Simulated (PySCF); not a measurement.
Run report: CHCl$_{2}$F, saddle-point search (part 1 of 4)

System: CHCl$_{2}$F.
Method: HF/pc-0, RHF (PySCF 2.14.0).

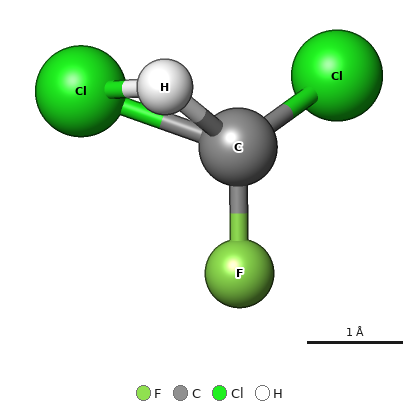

The input geometry (ball-and-stick view, seen at a tilt).

## Input file (run.py)
```python
# FC(Cl)Cl
from pyscf import gto
from pyscf.geomopt.geometric_solver import kernel as optimise

molecule = gto.Mole()
molecule.atom = '''
F   -0.590600   0.132500   1.230400
C    0.006400   0.099400   0.030700
Cl   1.459900  -0.886800   0.126900
Cl  -1.120400  -0.525200  -1.167100
H   -0.492726   0.614173  -1.059946
'''
molecule.max_memory = 1860
molecule.charge = 0
molecule.basis = 'pc-0'
molecule.verbose = 3
molecule.build()

myscf = molecule.RHF()
myscf = myscf.density_fit()
converged, mol_eq = optimise(myscf, maxsteps=60, transition=True, hessian=True)
print('converged:', converged)
print(mol_eq.tostring())

myscf.reset(mol_eq)
molecule = mol_eq
myscf.kernel()
e_tot = myscf.e_tot
print('E(%s) = %.9f' % ('HF', e_tot))
```

Launch command:
```bash
OMP_NUM_THREADS=1 python run.py
```

## The program's output
```
WARN: Even tempered Gaussians are generated as DF auxbasis for  C Cl F H

converged SCF energy = -1055.75788026088

#|     Arguments passed to driver run_optimizer():      |#
customengine              <pyscf.geomopt.geometric_solver.PySCFEngine object>
maxiter                   60
transition                True
----------------------------------------------------------
 Transition state optimization requested.
Custom engine selected.
Requested bond order-based connectivity but it is not available in the current engine
Bonds will be generated from interatomic distances less than 1.20 times sum of covalent radii
15 internal coordinates being used (instead of 15 Cartesians)
Internal coordinate system (atoms numbered from 1):
Distance 1-2
Distance 2-3
Distance 2-4
Distance 4-5
Angle 1-2-3
Angle 1-2-4
Angle 3-2-4
Angle 2-4-5
Dihedral 1-2-4-5
Dihedral 3-2-4-5
Translation-X 1-5
Translation-Y 1-5
Translation-Z 1-5
Rotation-A 1-5
Rotation-B 1-5
Rotation-C 1-5
<class 'geometric.internal.Distance'> : 4
<class 'geometric.internal.Angle'> : 4
<class 'geometric.internal.Dihedral'> : 2
<class 'geometric.internal.TranslationX'> : 1
<class 'geometric.internal.TranslationY'> : 1
<class 'geometric.internal.TranslationZ'> : 1
<class 'geometric.internal.RotationA'> : 1
<class 'geometric.internal.RotationB'> : 1
<class 'geometric.internal.RotationC'> : 1
> ===== Optimization Info: ====
> Job type: Transition state optimization
> Maximum number of optimization cycles: 60
> Initial / maximum trust radius (Angstrom): 0.010 / 0.030
> Convergence Criteria:
> Will converge when all 5 criteria are reached:
>  |Delta-E| < 1.00e-06
>  RMS-Grad  < 3.00e-04
>  Max-Grad  < 4.50e-04
>  RMS-Disp  < 1.20e-03
>  Max-Disp  < 1.80e-03
> === End Optimization Info ===

Geometry optimization cycle 1
Cartesian coordinates (Angstrom)
 Atom        New coordinates             dX        dY        dZ
   F  -0.590600   0.132500   1.230400    0.000000  0.000000 -0.000000
   C   0.006400   0.099400   0.030700    0.000000  0.000000  0.000000
  Cl   1.459900  -0.886800   0.126900    0.000000  0.000000  0.000000
  Cl  -1.120400  -0.525200  -1.167100    0.000000  0.000000  0.000000
   H  -0.492726   0.614173  -1.059946    0.000000  0.000000  0.000000

WARN: Mole.unit (angstrom) is changed to Bohr

WARN: Even tempered Gaussians are generated as DF auxbasis for  C Cl F H

converged SCF energy = -1055.75788026088
--------------- DFRHF_Scanner gradients ---------------
         x                y                z
0 F     0.0240595525    -0.0033981291    -0.0360547877
1 C    -0.0490783256    -0.0901071687    -0.0268352417
2 Cl    -0.0538489705     0.0336286694    -0.0020727915
3 Cl     0.1608565716     0.1749258078     0.1046028876
4 H    -0.0819888280    -0.1150491794    -0.0396400667
----------------------------------------------
cycle 1: E = -1055.75788026  dE = -1055.76  norm(grad) = 0.325759
>> Using Hessian data provided via params...
>> Initial Cartesian Hessian Eigenvalues
Hessian Eigenvalues:  -2.886e-01 -9.765e-02 -5.887e-02 -1.598e-02  4.282e-06  5.428e-06  5.955e-06
 1.028e-02  6.050e-02  1.053e-01  1.197e-01  2.035e-01    .....    5.228e-01  8.207e-01  1.086e+00

== Summary of harmonic free energy analysis ==
Note: Rotational symmetry is set to 1 regardless of true symmetry
2 Imaginary Frequencies (cm^-1): 2098.594i 642.173i
Note: Free energy does not include contribution from imaginary mode(s)

Free energy contributions calculated at @ 300.00 K:
Zero-point vibrational energy:                                    9.8727 kcal/mol
H   (Trans + Rot + Vib = Tot):   1.4904 +   0.8942 +   0.7494 =   3.1341 kcal/mol
S   (Trans + Rot + Vib = Tot):  39.8607 +  26.2103 +   3.7261 =  69.7971 cal/mol/K
TS  (Trans + Rot + Vib = Tot):  11.9582 +   7.8631 +   1.1178 =  20.9391 kcal/mol

Ground State Electronic Energy    : E0                        = -1055.75788026 au (   -662498.0722 kcal/mol)
Free Energy Correction (Harmonic) : ZPVE + [H-TS]_T,R,V       =    -0.01264099 au (        -7.9323 kcal/mol)
Gibbs Free Energy (Harmonic)      : E0 + ZPVE + [H-TS]_T,R,V  = -1055.77052125 au (   -662506.0045 kcal/mol)

Step    0 : Gradient = 1.457e-01/2.596e-01 (rms/max) Energy = -1055.7578802609
Hessian Eigenvalues:  -5.485e-01  1.478e-06  1.894e-05  2.085e-05  2.763e-05  3.157e-05  4.291e-05
 5.335e-02  2.027e-01  2.160e-01  2.589e-01  3.462e-01    .....    4.177e-01  5.753e-01  5.952e-01

Geometry optimization cycle 2
Cartesian coordinates (Angstrom)
 Atom        New coordinates             dX        dY        dZ
   F  -0.590356   0.129100   1.236734    0.000244 -0.003400  0.006334
   C   0.012022   0.103034   0.036699    0.005622  0.003634  0.005999
  Cl   1.464971  -0.891917   0.131457    0.005071 -0.005117  0.004557
  Cl  -1.122517  -0.524617  -1.169751   -0.002117  0.000583 -0.002651
   H  -0.501547   0.618472  -1.074185   -0.008821  0.004299 -0.014239

WARN: Even tempered Gaussians are generated as DF auxbasis for  C Cl F H

converged SCF energy = -1055.76012351139
--------------- DFRHF_Scanner gradients ---------------
         x                y                z
0 F     0.0228608510    -0.0020685652    -0.0331859934
1 C    -0.0497430968    -0.0900538208    -0.0305453131
2 Cl    -0.0516507652     0.0334968184    -0.0020299974
3 Cl     0.1540996397     0.1666616370     0.1009650946
4 H    -0.0755666286    -0.1080360693    -0.0352037907
----------------------------------------------
cycle 2: E = -1055.76012351  dE = -0.00224325  norm(grad) = 0.311893
Step    1 : Displace = 1.016e-02/1.729e-02 (rms/max) Trust = 1.000e-02 (=) Grad = 1.395e-01/2.484e-01 (rms/max) E (change) = -1055.7601235114 (-2.243e-03) Quality = 0.998
Hessian Eigenvalues:  -5.712e-01  1.478e-06  1.894e-05  2.085e-05  2.763e-05  3.157e-05  4.291e-05
 5.335e-02  2.029e-01  2.195e-01  2.589e-01  3.466e-01    .....    4.177e-01  5.628e-01  5.956e-01

Geometry optimization cycle 3
Cartesian coordinates (Angstrom)
 Atom        New coordinates             dX        dY        dZ
   F  -0.589973   0.124246   1.245715    0.000383 -0.004854  0.008981
   C   0.020167   0.108385   0.045444    0.008145  0.005351  0.008745
  Cl   1.472341  -0.899312   0.138038    0.007370 -0.007395  0.006581
  Cl  -1.125775  -0.523925  -1.173765   -0.003258  0.000692 -0.004015
   H  -0.514188   0.624678  -1.094479   -0.012641  0.006206 -0.020294

WARN: Even tempered Gaussians are generated as DF auxbasis for  C Cl F H

converged SCF energy = -1055.76379988919
--------------- DFRHF_Scanner gradients ---------------
         x                y                z
0 F     0.0210853612    -0.0002349500    -0.0292099797
1 C    -0.0508900280    -0.0896079208    -0.0364055416
2 Cl    -0.0485733993     0.0332942656    -0.0020033072
3 Cl     0.1444578304     0.1544382372     0.0960919285
4 H    -0.0660797644    -0.0978896321    -0.0284731000
----------------------------------------------
cycle 3: E = -1055.76379989  dE = -0.00367638  norm(grad) = 0.292279
Step    2 : Displace = 1.460e-02/2.470e-02 (rms/max) Trust = 1.414e-02 (+) Grad = 1.307e-01/2.323e-01 (rms/max) E (change) = -1055.7637998892 (-3.676e-03) Quality = 0.992
Hessian Eigenvalues:  -6.154e-01  1.478e-06  1.894e-05  2.085e-05  2.763e-05  3.157e-05  4.291e-05
 5.334e-02  2.032e-01  2.261e-01  2.590e-01  3.474e-01    .....    4.170e-01  5.364e-01  5.970e-01

Geometry optimization cycle 4
Cartesian coordinates (Angstrom)
 Atom        New coordinates             dX        dY        dZ
   F  -0.589388   0.117294   1.259024    0.000585 -0.006952  0.013309
   C   0.032435   0.116695   0.058765    0.012268  0.008310  0.013321
  Cl   1.484035  -0.910514   0.148008    0.011694 -0.011203  0.009970
  Cl  -1.131936  -0.523794  -1.180843   -0.006162  0.000131 -0.007078
   H  -0.532573   0.634391  -1.124002   -0.018385  0.009713 -0.029523

WARN: Even tempered Gaussians are generated as DF auxbasis for  C Cl F H

converged SCF energy = -1055.77091269002
--------------- DFRHF_Scanner gradients ---------------
         x                y                z
0 F     0.0181319295     0.0022496257    -0.0232899192
1 C    -0.0522543044    -0.0878850553    -0.0452663186
2 Cl    -0.0438431622     0.0326776277    -0.0020046925
3 Cl     0.1297896684     0.1351859796     0.0891727773
4 H    -0.0518241312    -0.0822281777    -0.0186118470
----------------------------------------------
cycle 4: E = -1055.77091269  dE = -0.0071128  norm(grad) = 0.263134
Step    3 : Displace = 2.180e-02/3.611e-02 (rms/max) Trust = 2.000e-02 (+) Grad = 1.177e-01/2.075e-01 (rms/max) E (change) = -1055.7709126900 (-7.113e-03) Quality = 0.990
Hessian Eigenvalues:  -6.472e-01  1.478e-06  1.894e-05  2.085e-05  2.763e-05  3.157e-05  4.291e-05
 5.334e-02  2.033e-01  2.288e-01  2.593e-01  3.481e-01    .....    4.132e-01  5.089e-01  5.983e-01

Geometry optimization cycle 5
Cartesian coordinates (Angstrom)
 Atom        New coordinates             dX        dY        dZ
   F  -0.590447   0.111171   1.276892   -0.001059 -0.006123  0.017868
   C   0.050346   0.133330   0.077152    0.017911  0.016635  0.018387
  Cl   1.506911  -0.927470   0.161488    0.022876 -0.016956  0.013479
  Cl  -1.153474  -0.532874  -1.201268   -0.021538 -0.009080 -0.020425
   H  -0.550764   0.649915  -1.153312   -0.018192  0.015524 -0.029310

WARN: Even tempered Gaussians are generated as DF auxbasis for  C Cl F H

converged SCF energy = -1055.78995011653
--------------- DFRHF_Scanner gradients ---------------
         x                y                z
0 F     0.0114550538     0.0043540358    -0.0121860849
1 C    -0.0480783658    -0.0787018570    -0.0514548899
2 Cl    -0.0332902769     0.0279557650    -0.0017501393
3 Cl     0.1040394235     0.1027403378     0.0763755258
4 H    -0.0341258347    -0.0563482816    -0.0109844116
----------------------------------------------
cycle 5: E = -1055.78995012  dE = -0.0190374  norm(grad) = 0.212174
Step    4 : Displace = 3.060e-02/3.782e-02 (rms/max) Trust = 2.828e-02 (+) Grad = 9.489e-02/1.650e-01 (rms/max) E (change) = -1055.7899501165 (-1.904e-02) Quality = 0.984
Hessian Eigenvalues:  -6.456e-01  1.478e-06  1.894e-05  2.085e-05  2.763e-05  3.157e-05  4.291e-05
 5.334e-02  1.848e-01  2.072e-01  2.589e-01  3.475e-01    .....    4.032e-01  5.098e-01  5.945e-01

Geometry optimization cycle 6
Cartesian coordinates (Angstrom)
 Atom        New coordinates             dX        dY        dZ
   F  -0.592132   0.111523   1.286450   -0.001685  0.000352  0.009557
   C   0.066230   0.157352   0.091692    0.015884  0.024022  0.014540
  Cl   1.530348  -0.941249   0.170491    0.023437 -0.013779  0.009004
  Cl  -1.188324  -0.552174  -1.234904   -0.034851 -0.019301 -0.033636
   H  -0.553549   0.658621  -1.152776   -0.002785  0.008706  0.000536

WARN: Even tempered Gaussians are generated as DF auxbasis for  C Cl F H

converged SCF energy = -1055.81205364805
--------------- DFRHF_Scanner gradients ---------------
         x                y                z
0 F     0.0047767278     0.0039487232    -0.0024676211
1 C    -0.0388317954    -0.0630994698    -0.0471875736
2 Cl    -0.0211439881     0.0196675716    -0.0011085382
3 Cl     0.0793985315     0.0743266388     0.0625620344
4 H    -0.0241994757    -0.0348434638    -0.0117983014
----------------------------------------------
cycle 6: E = -1055.81205365  dE = -0.0221035  norm(grad) = 0.162102
Step    5 : Displace = 3.085e-02/5.212e-02 (rms/max) Trust = 3.000e-02 (+) Grad = 7.249e-02/1.255e-01 (rms/max) E (change) = -1055.8120536481 (-2.210e-02) Quality = 0.971
Hessian Eigenvalues:  -6.508e-01  1.478e-06  1.894e-05  2.085e-05  2.763e-05  3.157e-05  4.291e-05
 5.334e-02  1.360e-01  2.068e-01  2.585e-01  3.478e-01    .....    4.001e-01  5.101e-01  5.923e-01

Geometry optimization cycle 7
Cartesian coordinates (Angstrom)
 Atom        New coordinates             dX        dY        dZ
   F  -0.591074   0.111840   1.290694    0.001058  0.000317  0.004244
   C   0.083033   0.184262   0.107124    0.016803  0.026911  0.015431
  Cl   1.546663  -0.951785   0.177734    0.016315 -0.010536  0.007243
  Cl  -1.219739  -0.567016  -1.270032   -0.031414 -0.014842 -0.035127
   H  -0.556309   0.656770  -1.144567   -0.002761 -0.001851  0.008209

WARN: Even tempered Gaussians are generated as DF auxbasis for  C Cl F H

converged SCF energy = -1055.82797874256
--------------- DFRHF_Scanner gradients ---------------
         x                y                z
0 F     0.0007872115     0.0029455385     0.0023583702
1 C    -0.0330328894    -0.0493516502    -0.0436991716
2 Cl    -0.0129624406     0.0132558784    -0.0006846218
3 Cl     0.0616742665     0.0537625354     0.0525267572
4 H    -0.0164661480    -0.0206123020    -0.0105013340
----------------------------------------------
cycle 7: E = -1055.82797874  dE = -0.0159251  norm(grad) = 0.126708
Step    6 : Displace = 2.903e-02/4.941e-02 (rms/max) Trust = 3.000e-02 (=) Grad = 5.667e-02/9.723e-02 (rms/max) E (change) = -1055.8279787426 (-1.593e-02) Quality = 0.978
Hessian Eigenvalues:  -6.551e-01  1.478e-06  1.894e-05  2.085e-05  2.763e-05  3.157e-05  4.291e-05
 5.334e-02  1.041e-01  2.073e-01  2.585e-01  3.484e-01    .....    3.959e-01  5.104e-01  5.922e-01

Geometry optimization cycle 8
Cartesian coordinates (Angstrom)
 Atom        New coordinates             dX        dY        dZ
   F  -0.587170   0.113649   1.292193    0.003903  0.001809  0.001499
   C   0.098485   0.209126   0.122210    0.015453  0.024863  0.015086
  Cl   1.558122  -0.958065   0.183763    0.011459 -0.006280  0.006029
  Cl  -1.249374  -0.577786  -1.307333   -0.029635 -0.010770 -0.037301
   H  -0.557489   0.647147  -1.129880   -0.001179 -0.009623  0.014687

WARN: Even tempered Gaussians are generated as DF auxbasis for  C Cl F H

converged SCF energy = -1055.83986139821
--------------- DFRHF_Scanner gradients ---------------
         x                y                z
0 F    -0.0010363250     0.0019310603     0.0039900840
1 C    -0.0292076311    -0.0381929683    -0.0392644566
2 Cl    -0.0074400556     0.0083852373    -0.0003478368
3 Cl     0.0486846488     0.0389877692     0.0446357257
4 H    -0.0110006371    -0.0111110984    -0.0090135163
----------------------------------------------
cycle 8: E = -1055.8398614  dE = -0.0118827  norm(grad) = 0.101036
Step    7 : Displace = 2.831e-02/4.887e-02 (rms/max) Trust = 3.000e-02 (=) Grad = 4.518e-02/7.670e-02 (rms/max) E (change) = -1055.8398613982 (-1.188e-02) Quality = 0.983
Hessian Eigenvalues:  -6.577e-01  1.478e-06  1.894e-05  2.085e-05  2.763e-05  3.157e-05  4.291e-05
 5.334e-02  8.164e-02  2.078e-01  2.584e-01  3.486e-01    .....    3.935e-01  5.093e-01  5.921e-01

Geometry optimization cycle 9
Cartesian coordinates (Angstrom)
 Atom        New coordinates             dX        dY        dZ
   F  -0.581397   0.116909   1.292678    0.005773  0.003260  0.000485
   C   0.112762   0.231121   0.136574    0.014276  0.021995  0.014364
  Cl   1.566110  -0.960561   0.188755    0.007988 -0.002496  0.004992
  Cl  -1.277433  -0.584263  -1.346222   -0.028059 -0.006478 -0.038890
   H  -0.557466   0.630864  -1.110830    0.000023 -0.016282  0.019049

WARN: Even tempered Gaussians are generated as DF auxbasis for  C Cl F H

converged SCF energy = -1055.84896223349
--------------- DFRHF_Scanner gradients ---------------
         x                y                z
0 F    -0.0015466158     0.0011089803     0.0037841101
1 C    -0.0264556733    -0.0293807430    -0.0344278065
2 Cl    -0.0038679071     0.0048470294    -0.0001289345
3 Cl     0.0390382343     0.0284530372     0.0381898612
4 H    -0.0071680381    -0.0050283039    -0.0074172303
```

Cost: the PySCF run behind this (5 atoms in its input) took 34 s on one thread of Intel Xeon at 2.5 GHz (Skylake/Cascade Lake). The host was shared with other jobs, which can slow a run.
